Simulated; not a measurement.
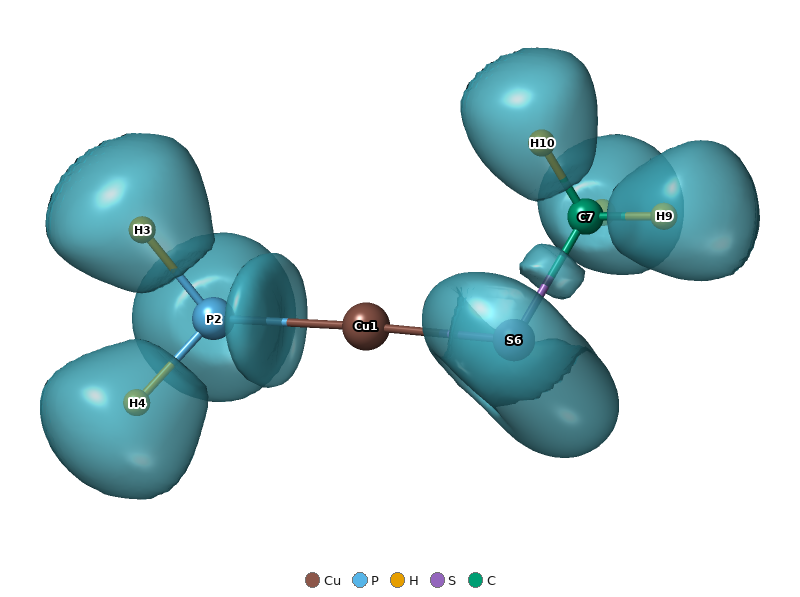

Figure 1: CH6CuPS (Cu(PH3)(SMe)). Isosurface of the ELF at 0.8 (cyan), seen at a tilt. Core shells and regions of very low density are left out.

Geometry: PBE0-D4/def2-SVP.

The calculation used RKS PBE0-D4/def2-TZVP.

```yaml
atoms:
  - { symbol: Cu, position_ang: [0.3145, -0.7147, 0.1917] }
  - { symbol: P, position_ang: [0.3220, -0.7516, 2.3838] }
  - { symbol: H, position_ang: [1.0302, 0.2415, 3.1110] }
  - { symbol: H, position_ang: [0.8555, -1.8885, 3.0449] }
  - { symbol: H, position_ang: [-0.9009, -0.6708, 3.1012] }
  - { symbol: S, position_ang: [0.3356, -0.7530, -1.9578] }
  - { symbol: C, position_ang: [-0.3765, 0.8764, -2.3814] }
  - { symbol: H, position_ang: [-1.4025, 0.9984, -2.0024] }
  - { symbol: H, position_ang: [-0.4154, 0.9506, -3.4787] }
  - { symbol: H, position_ang: [0.2376, 1.7118, -2.0122] }
```

Identify the bonds, lone pairs and shells in this picture.

Answer. The ELF exceeds this value in one region between bonded C–S atoms (shared pairs), six regions around hydrogen nuclei, one lobe of the valence shell of P pointing towards Cu (polar bonds) and one region wrapped around S (its valence shell). Profiles from the grid: C–S (1.83 Å): the ELF peaks at about 0.90 between the atoms, as expected for a shared electron pair. Cu–S (2.15 Å): the ELF peaks at about 0.85 in the valence shell of S, 0.9 Å from its nucleus, and is about 0.55 at the midpoint.

Time and hardware: the PBE0-D4/def2-TZVP single point behind this (10 atoms in its input) took 2.5 s (wall time) on 4 threads of Arm Neoverse V2. The command was `dft run in.yaml --threads 4 --pin off --events-out ev --progress --plain --max-ram 3916MiB`. The host was shared with other jobs. The program was a development build.
